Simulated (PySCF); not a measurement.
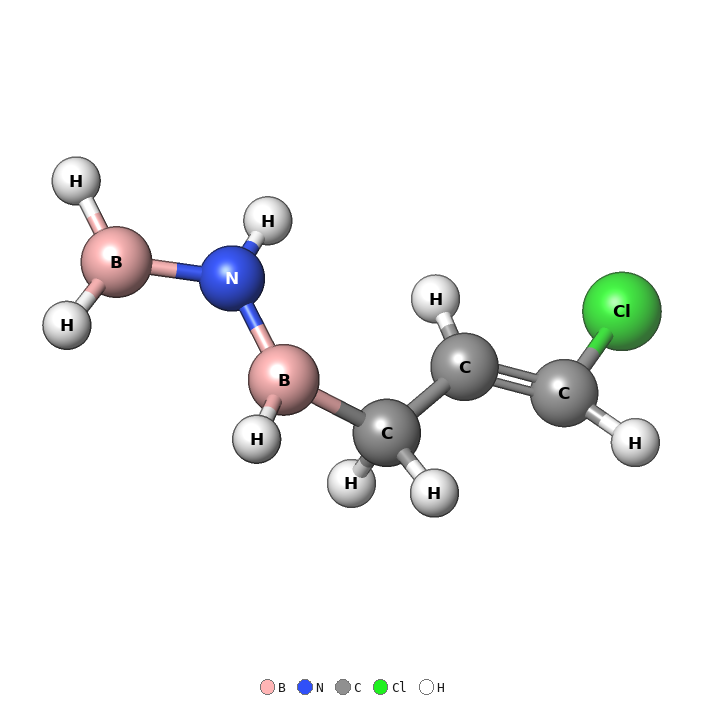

Geometry: a frame of a GFN2-xTB molecular-dynamics simulation, not a minimum. Properties computed with PBE0/pcSseg-1, gas phase (PySCF 2.14.0).

Computed properties:

The species is C₃H₈B₂ClN (`BNBC/C=C/Cl`).
- dipole moment: 0.70 D
- HOMO energy (Kohn–Sham orbital): −6.95 eV
- LUMO energy (Kohn–Sham orbital): −1.27 eV
- HOMO–LUMO gap: 5.68 eV

The PBE0/pcSseg-1 NMR shielding run behind this (15 atoms in its input) took 59 s on one thread (processor not recorded).
